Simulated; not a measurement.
## Run report: GeSe3, single-point calculation

The run: single-point calculation of GeSe3 (8 atoms in the cell). Method and program: DFT, PBE, dispersion d3bj, plane waves, PAW, no spin polarisation.

The structure was made by swapping elements on the sites of another compound; it need not be a known phase.

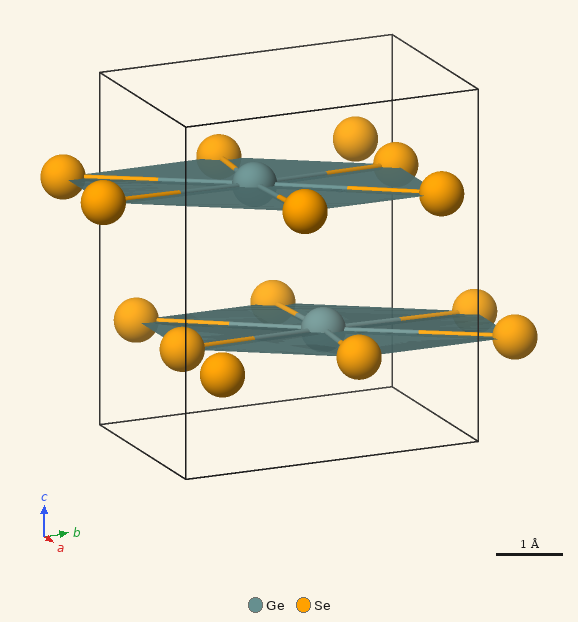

Fig. 1: The input geometry (polyhedral view of the cell of the calculation, seen slightly off an axis; polyhedra are completed across the faces of the cell).

**Summary**

| quantity | value |
| --- | --- |
| outcome | converged |
| space group (tolerance 0.01 Å) | P6₃/mmc (194) |
| electrons treated | 124 |
| free energy | −41404.1361 eV |
| Fermi energy | 10.146 eV |
| gap on the k-point mesh | none (metallic) |
| pressure | −0.88 GPa |
| largest force (length of the vector) | 0.071 eV/Å |
| hardware | 1 thread of Intel Xeon @ 2.50GHz (Skylake/Cascade Lake), 12 GiB of memory available, shared host |
| wall time | 29 s |
| peak memory | 0.7 GiB |

**Remarks**

Settings chosen away from the usual ones: hamiltonian.dispersion set to d3bj.

**The input**
```yaml
crystal:
  lattice:
    - [6.0398006772, 0.0, 0.0]
    - [-3.0199003386, 5.2306208202, 0.0]
    - [0.0, 0.0, 5.4146074253]
  atoms:
    - { symbol: Ge, position: [0.3333333333, 0.6666666667, 0.25] }
    - { symbol: Ge, position: [0.6666666667, 0.3333333333, 0.75] }
    - { symbol: Se, position: [0.8223925856, 0.6447851711, 0.25] }
    - { symbol: Se, position: [0.1776074144, 0.8223925856, 0.75] }
    - { symbol: Se, position: [0.3552148289, 0.1776074144, 0.25] }
    - { symbol: Se, position: [0.1776074144, 0.3552148289, 0.75] }
    - { symbol: Se, position: [0.8223925856, 0.1776074144, 0.25] }
    - { symbol: Se, position: [0.6447851711, 0.8223925856, 0.75] }
basis:
  ecutwfc: 420
kpoints:
  mp_grid: { grid: [6, 6, 8] }
hamiltonian:
  xc: pbe
  dispersion: d3bj
scf:
  occupations: { method: gaussian, width: 0.1 }
output:
  forces: true
  eigenvalues: true
  stress: true
```

Launched with:
```bash
dft run input.yaml --threads 1 --pin off --max-ram 2560MiB --backend cpu --events-out ev --progress --plain --runs-dir out
```

**The program's output**
```
Engine: dft, x86_64-unknown-linux-gnu
Pseudopotentials: kind: paw
Pseudopotential: Ge, paw, valence charge 14, recommended cutoff 420 eV (normal), Ge.paw
Pseudopotential: Se, paw, valence charge 16, recommended cutoff 420 eV (normal), Se.paw
Functional definition: PBE
  parameter kappa = 0.804
  parameter beta = 0.06672455060314922
  exchange = pbe_x(kappa = kappa, mu = beta*pi^2/3)
  correlation = pbe_c(beta = beta)
Crystal: 8 atoms, lattice volume = 171.058 Å³
Basis set: ecut = 420 eV, 3325 PW (Γ), exchange–correlation on 90×90×80 points (8 copies of the dense FFT grid, shifted against one another)
Bands: 75, of which v1, the nominal top of the filled ones, is band 62 counted from 1 (61 counted from 0)
Symmetry: 24 space group operations
Space group: P63/mmc (ITA 194), of the structure as read, at distance tolerance 5.6e-5 Å
k-points: 35 of 288
Non-local potential: Ge, projectors of the file, l = 0: 2, l = 1: 2, l = 2: 3, l = 3: 1
Non-local potential: Se, projectors of the file, l = 0: 2, l = 1: 2, l = 2: 3, l = 3: 1
PAW form: soft (Blöchl's): semilocal exchange-correlation on the pseudo side does not see the compensation charge
PAW one-centre angular grid: Ge, 590 points (default); XC on 64 Gauss nodes
PAW one-centre angular grid: Se, 590 points (default); XC on 64 Gauss nodes
Initial density: superposition of atomic densities (neutral atoms: chi_scale 0, normalization atom), corrected by the library's trained network
Initial wavefunctions: pseudopotential atomic-orbital guess
Functional: x = pbe(κ = 0.804, μ = 0.2195149727645171), c = pbe(β = 0.06672455060314922)
SCF iter   1: F=—  HF=-41404.135900 eV  |F-HF|=—  |Δ(HF+E_count)|=         —  Δρ=2.21e-3  dr2=6.92e-3  ethr=1.77e-3  ⟨swp⟩=6.5  Hψ=9326  notcnv=0  defer=23
preconditioner: auto → Kerker (q_TF=auto, 2.586 Å⁻¹)  [metal: Δε(μ)=0.048 eV  Ē_g=9.361 eV  σ=0.100 eV  W_gap=0.27  n_scr=46 (ndim 8)  ℏωp=18.8 eV  f_vac=0.001  D(μ)=2.67/eV (n_scr^D=20)]
SCF iter   2: F=—  HF=-41404.135115 eV  |F-HF|=—  |Δ(HF+E_count)|=   7.85e-4  Δρ=1.41e-3  dr2=2.80e-3  ethr=5.58e-6  ⟨swp⟩=2.9  Hψ=5520  notcnv=0  defer=30
SCF iter   3: F=—  HF=-41404.136332 eV  |F-HF|=—  |Δ(HF+E_count)|=   1.22e-3  Δρ=4.73e-4  dr2=3.27e-4  ethr=2.26e-6  ⟨swp⟩=2.9  Hψ=4790  notcnv=0  defer=30
SCF iter   4: F=—  HF=-41404.136076 eV  |F-HF|=—  |Δ(HF+E_count)|=   2.56e-4  Δρ=2.02e-4  dr2=5.43e-5  ethr=2.64e-7  ⟨swp⟩=2.0  Hψ=4282  notcnv=0  defer=30
SCF iter   5: F=—  HF=-41404.136104 eV  |F-HF|=—  |Δ(HF+E_count)|=   2.81e-5  Δρ=6.45e-5  dr2=6.99e-6  ethr=4.38e-8  ⟨swp⟩=2.0  Hψ=4640  notcnv=0  defer=30
SCF iter   6: F=—  HF=-41404.136104 eV  |F-HF|=—  |Δ(HF+E_count)|=   3.62e-7  Δρ=3.07e-5  dr2=1.10e-6  ethr=5.64e-9  ⟨swp⟩=2.0  Hψ=4643  notcnv=0  defer=30
SCF iter   7: F=—  HF=-41404.136103 eV  |F-HF|=—  |Δ(HF+E_count)|=   9.54e-7  Δρ=1.23e-5  dr2=1.92e-7  ethr=8.84e-10  ⟨swp⟩=2.0  Hψ=4618  notcnv=0  defer=30
SCF iter   8: F=-41404.136103 eV  HF=-41404.136103 eV  |F-HF|=2.91e-11  |Δ(HF+E_count)|=   2.32e-8  Δρ=1.77e-6  dr2=7.82e-9  ethr=8.06e-11  ⟨swp⟩=8.5  Hψ=11101  notcnv=0
WARN: dispersion: an atom stands within reach of a switch of its C6 between two reference coordination numbers of its element: through that C6 alone, e_disp changes by 0.025 eV or more while the distances to its neighbours run over a stretch of 0.05 Å that contains this geometry (sites counted from 0 in the run's list of atoms or, in a supercell that it derives, in that cell's: here a list of 8) — site 0 (Ge): coordination number 3.635 (about 3.03 to 4.24 with every neighbour 0.05 Å farther or nearer), switch near 3.408 between the references 3.897 (weight 0.86) and 2.919 (weight 0.14), e_disp changing by some 0.07 eV; site 1 (Ge): coordination number 3.635 (about 3.03 to 4.24 with every neighbour 0.05 Å farther or nearer), switch near 3.408 between the references 3.897 (weight 0.86) and 2.919 (weight 0.14), e_disp changing by some 0.07 eV; some 0.14 eV in sum. This is how the published method behaves, and the energy and the forces stay consistent. Where you compare this geometry's total energy with another's, compare their components.e_disp too, and, where the geometries are yours to choose, keep both on one side of the switch, which a site's coordination number tells: a relaxation that ends in reach of it can search the other side under relax.adjacent_minimum: search, except where no move that the cell, the constraints and the symmetry allow carries the atom there
SCF 1 converged in 8 iterations: F = -41404.136103 eV  dr2 = 7.82e-9
  greatest PAW one-centre occupation: 1.000 electrons in one spin orbital (limit 2), on the Se atom at site 5 (counted from 0), in its partial waves of l = 2
SCF converged after 8 iterations
Free energy (F): -41404.136103 eV
Harris-Foulkes:  -41404.136103 eV  (|F-HF|=2.91e-11)
Internal energy: -41404.122836 eV  (E = F + TS)
E sigma→0 (E₀):  -41404.129470 eV
Entropy (-TS):   -0.013267 eV (-1.658 meV/atom)
Fermi energy:    10.146371 eV
--- Per-component energies (eV) ---
  E_band       = -2405.874900
  E_kinetic    = 917.675014
  E_local      = -17348.453859  (includes V_loc(G=0)·N_el)
  E_nonlocal   = -2741.693362
  E_hartree    = 8387.569551
  E_xc         = -771.166069
  E_vxc        = -710.911000  (∫ρ·V_xc dr)
  E_paw        = -15498.888866  (= ΣΔE_a)
  E_vpaw       = 702.368770  (= ΣTr[D̂ρ^β])
  E_aug_tail   = -0.002826  (compensation charges beyond the density's cutoff)
  E_ewald      = -14346.094162
  E_disp       = -3.068258  (pairwise vdW)
  E_smearing   = -0.013267  (= −TS)
  E_closure    = 0.000000  (closes the sum)
  Σ components = -41404.136103   (vs F -41404.136103, Δ=0.00e0)
--- Forces (eV/Å), atoms counted from 1 ---
  atom   1  Ge     0.00000000     0.00000000     0.00000000
  atom   2  Ge     0.00000000    -0.00000000     0.00000000
  atom   3  Se    -0.00000000     0.07117774     0.00000000
  atom   4  Se    -0.06164173     0.03558887     0.00000000
  atom   5  Se    -0.06164173    -0.03558887     0.00000000
  atom   6  Se    -0.00000000    -0.07117774     0.00000000
  atom   7  Se     0.06164173    -0.03558887     0.00000000
  atom   8  Se     0.06164173     0.03558887     0.00000000
  max |Σ_I F_I| component: 3.47e-17 eV/Å
--- Stress (GPa, compression-positive) ---
       -0.822434       0.000000       0.000000
        0.000000      -0.822434       0.000000
        0.000000       0.000000      -1.006788
  P = ⅓ Tr σ = -0.8839 GPa (-8.839 kbar)
--- Band table (eV; the first three rows and the last of 35) ---
  k-point 0: bands = ["-38.1026", "-38.1015", "-38.0940", "-38.0940", "-38.0939", "-38.0939", "-38.0859", "-38.0859", "-38.0856", "-38.0856", "-38.0746", "-38.0743", "-38.0450", "-38.0429", "-38.0399", "-38.0399", "-38.0388", "-38.0388", "-37.9882", "-37.9882", "-37.9873", "-37.9860", "-37.9860", "-37.9838", "-37.9836", "-37.9833", "-37.9799", "-37.9799", "-37.9796", "-37.9796", "-15.0803", "-15.0780", "-15.0725", "-15.0725", "-15.0710", "-15.0710", "-15.0619", "-15.0619", "-15.0617", "-15.0617", "-5.2676", "-3.4870", "-2.2892", "-2.2892", "-1.6505", "-1.6505", "1.9201", "2.9257", "3.9452", "4.3717", "4.7751", "4.7751", "5.7393", "5.7393", "5.8466", "7.5702", "7.5702", "7.9383", "9.1883", "9.1883", "9.9801", "10.9461", "10.9461", "11.7158", "11.7247", "12.0995", "12.0995", "13.5430", "14.7779", "14.7779", "14.9746", "14.9746", "16.4520", "16.6553", "16.6553"]
  k-point 1: bands = ["-38.1025", "-38.1016", "-38.0940", "-38.0940", "-38.0939", "-38.0939", "-38.0859", "-38.0859", "-38.0856", "-38.0856", "-38.0746", "-38.0743", "-38.0450", "-38.0430", "-38.0399", "-38.0399", "-38.0389", "-38.0389", "-37.9881", "-37.9881", "-37.9871", "-37.9861", "-37.9861", "-37.9838", "-37.9836", "-37.9835", "-37.9799", "-37.9799", "-37.9796", "-37.9796", "-15.0801", "-15.0780", "-15.0725", "-15.0725", "-15.0711", "-15.0711", "-15.0619", "-15.0619", "-15.0617", "-15.0617", "-5.2140", "-3.5735", "-2.2610", "-2.2610", "-1.6680", "-1.6680", "1.8399", "2.9312", "4.1821", "4.3135", "4.6735", "4.6735", "5.5604", "5.5604", "5.6851", "7.8315", "7.8315", "8.2837", "9.3908", "9.3908", "10.0317", "11.0148", "11.0148", "11.6278", "11.9636", "12.0625", "12.0625", "12.9515", "14.7582", "14.7582", "14.9677", "14.9677", "16.5411", "16.7228", "16.7228"]
  k-point 2: bands = ["-38.1024", "-38.1017", "-38.0940", "-38.0940", "-38.0939", "-38.0939", "-38.0859", "-38.0859", "-38.0856", "-38.0856", "-38.0746", "-38.0743", "-38.0447", "-38.0432", "-38.0398", "-38.0398", "-38.0390", "-38.0390", "-37.9880", "-37.9880", "-37.9867", "-37.9865", "-37.9865", "-37.9839", "-37.9838", "-37.9836", "-37.9798", "-37.9798", "-37.9795", "-37.9795", "-15.0797", "-15.0781", "-15.0724", "-15.0724", "-15.0713", "-15.0713", "-15.0618", "-15.0618", "-15.0617", "-15.0617", "-5.0569", "-3.8100", "-2.1813", "-2.1813", "-1.7221", "-1.7221", "1.7721", "2.8488", "3.9171", "4.4963", "4.4963", "5.1237", "5.1695", "5.1695", "5.3798", "8.4654", "8.4654", "9.0004", "9.7862", "9.7862", "10.1831", "11.2049", "11.2049", "11.3914", "11.7799", "11.9516", "11.9516", "12.5001", "14.7264", "14.7264", "14.9648", "14.9648", "16.4504", "16.4504", "16.7772"]
  k-point 34: bands = ["-38.1002", "-38.1002", "-38.0939", "-38.0939", "-38.0926", "-38.0926", "-38.0870", "-38.0870", "-38.0851", "-38.0851", "-38.0769", "-38.0769", "-38.0433", "-38.0433", "-38.0401", "-38.0401", "-38.0394", "-38.0394", "-37.9875", "-37.9875", "-37.9868", "-37.9868", "-37.9858", "-37.9858", "-37.9827", "-37.9827", "-37.9804", "-37.9804", "-37.9796", "-37.9796", "-15.0786", "-15.0786", "-15.0719", "-15.0719", "-15.0719", "-15.0719", "-15.0617", "-15.0617", "-15.0617", "-15.0617", "-3.8790", "-3.8790", "-2.8985", "-2.8985", "-2.2090", "-2.2090", "1.5295", "1.5295", "5.6203", "5.6203", "6.2307", "6.2307", "7.5286", "7.5286", "7.5308", "7.5308", "8.4011", "8.4011", "8.4817", "8.4817", "9.6306", "9.6306", "10.2680", "10.2680", "10.5989", "10.5989", "11.6176", "11.6176", "12.2716", "12.2716", "12.4049", "12.4049", "18.3363", "18.3363", "19.0117"]
```

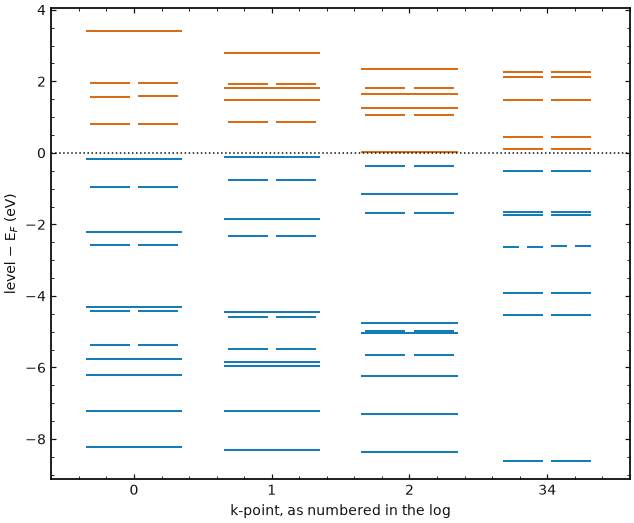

Fig. 2: Kohn–Sham levels near the Fermi level (dotted) at the few k-points that the log prints; levels within 0.02 eV of each other stand side by side. The system is metallic on the full mesh.
